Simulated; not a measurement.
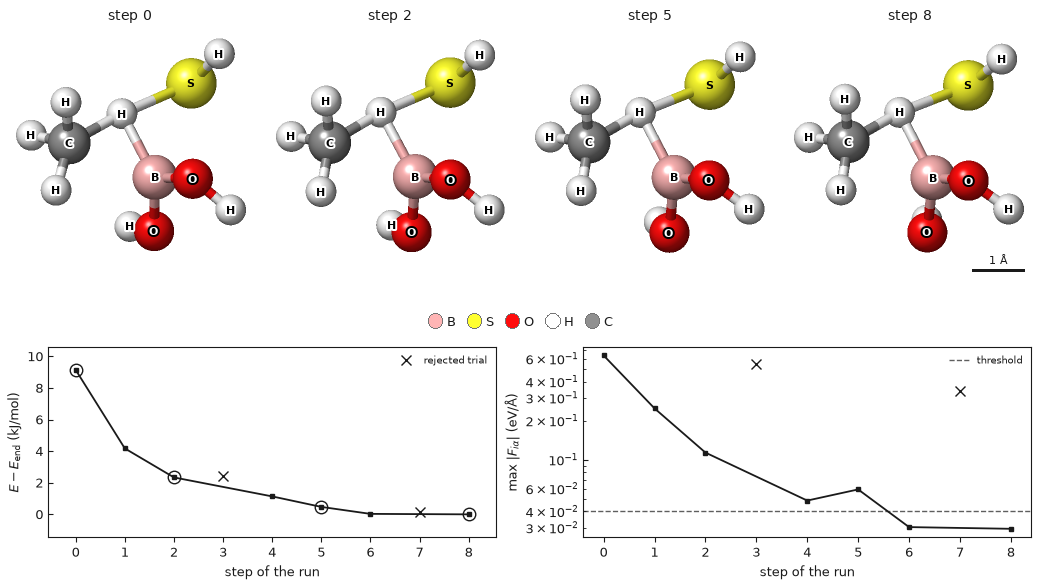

Frames of a constrained relaxation of CH₇BO₂S, marked on the history of the run. The picture is a ball-and-stick view, seen face on.

The reaction that was planned forms B1–C6, S2–H5 and breaks B1–S2, H5–C6 (atoms numbered from 1 in input order).

The calculation used RKS PBE0-D4/def2-SVP. Settings: held fixed: the distance between atoms 1 (B) and 6 (C), the distance between atoms 2 (S) and 5 (H), the distance between atoms 1 (B) and 2 (S), the distance between atoms 5 (H) and 6 (C), counting from 1; force threshold 0.04 eV/Å; at most 150 steps.

### Describe the path.

The energy falls by 9.15 kJ/mol in 6 accepted moves (8 points after the start). The largest force component left free by the constraints goes from 0.64 to 0.029 eV/Å. The line search rejected the trial steps at points 3, 7 of the run, counted from 0. The forces were under the threshold at step 6 (counted from 0), but the run went on from there. The largest move after the best rigid fit is that of an H atom, 0.37 Å. Largest moves by element: H 0.37 Å, O 0.14 Å, S 0.09 Å, C 0.05 Å, B 0.04 Å. Near-neighbour distances that change, for instance: B–H 1.424 → 1.453 Å, H–S 1.324 → 1.349 Å, C–H 1.086 → 1.098 Å, H–O 0.954 → 0.961 Å. Bond angles that change, for instance: B–O–H 118.8° → 114.2°, H–C–H 140.5° → 136.0°, B–O–H 114.3° → 110.0°. Among other motions, groups turn about B–O by about 35°. Cost: 9 s on 8 threads of Arm Neoverse V2, with other jobs on the host. From step 0 to 2: an H atom moves most (0.10 Å), energy −6.81 kJ/mol. From step 2 to 5: an H atom moves most (0.17 Å), energy −1.87 kJ/mol. From step 5 to 8: an H atom moves most (0.16 Å), energy −0.47 kJ/mol.
